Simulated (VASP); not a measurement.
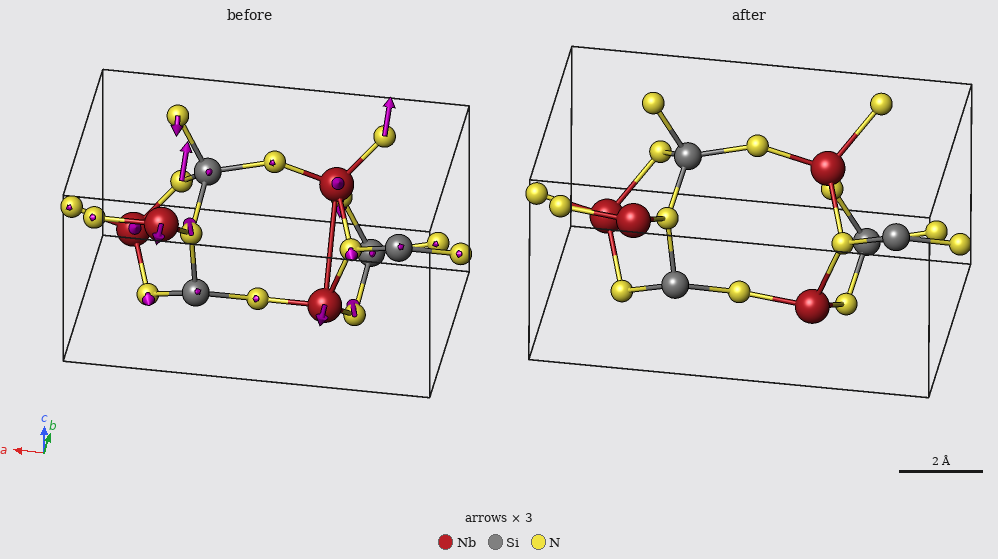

The structure of solid NbSiN3 (a generated structure, set up in Cc) before (left) and after (right) a relaxation, at one scale. The purple arrows give the displacements (the part carried along by the change of the cell is left out), magnified 3 times.

A ball-and-stick model of the conventional cell (2 times the calculation's cell), seen from a free direction. Lengths and directions refer to the drawn axes.

The run lets cell and atoms move.

These are results of VASP 6.6.1, Kohn-Sham DFT of a periodic cell, PBE, VASP PAW PBE potentials, recommended, not measurements.

Input file:
```
SYSTEM = NbSiN3
PREC = Normal ; ENCUT = 520
EDIFF = 1E-4 ; ISMEAR = 0
SIGMA = 0.15 ; LREAL = Auto
LASPH = .TRUE. ; NELM = 60
ALGO = Fast ; ISIF = 3
LWAVE = .FALSE. ; LCHARG = .FALSE.
GGA = PE ; IBRION = 2
NSW = 24 ; EDIFFG = -0.08
```

Command:
```bash
cat potpaw_PBE.64/Nb_sv/POTCAR potpaw_PBE.64/Si/POTCAR potpaw_PBE.64/N/POTCAR > POTCAR
mpirun -np 1 vasp_std > vasp.out
```

**What changed between the two?**

The relaxation stopped without meeting its thresholds, so the last structure isn't shown to be converged. The energy falls by 1015 meV per atom in 23 geometry steps. Largest force component: 9.9 eV/Å at the start, 0.64 eV/Å at the end. The pressure goes from 78.55 to −0.42 GPa. The largest moves relative to the cell, 0.33 Å, are those of N atoms. By element the largest moves are N 0.33 Å, Nb 0.19 Å, Si 0.05 Å. The volume changes by +25.4 %, with a 9.000 → 9.818 Å (+9.1 %), b 5.500 → 5.827 Å (+5.9 %), c 4.850 → 5.261 Å (+8.5 %), β 90.0° → 90.6°. Near-neighbour distances that change, for instance: Nb–Nb 2.939 → 3.365 Å, N–Nb 1.716 → 2.050 Å, N–Nb 1.686 → 1.988 Å, N–Nb 1.794 → 2.021 Å. Among the angles between lasting bonds that change: Nb–N–Si 127.9° → 110.0°, Si–N–Si 115.2° → 128.9°, N–Nb–N 109.6° → 120.3°. The space group stays Cc (No. 9). At step 1 the optimiser overshot: the energy rose above the start, and later steps came back. The volume changes by over a tenth within one run on a fixed set of plane waves, so the end point should be relaxed again from the new cell. It ran on 1 thread of Intel(R) Xeon(R) Platinum 8488C (Sapphire Rapids), with other jobs on the host.

Time and hardware: the PBE cell relaxation behind this (10 atoms in its input) lasted 9.5 min of wall time on one MPI rank of Intel Xeon Platinum 8488C (Sapphire Rapids). The machine was shared with other jobs, which can slow a run.
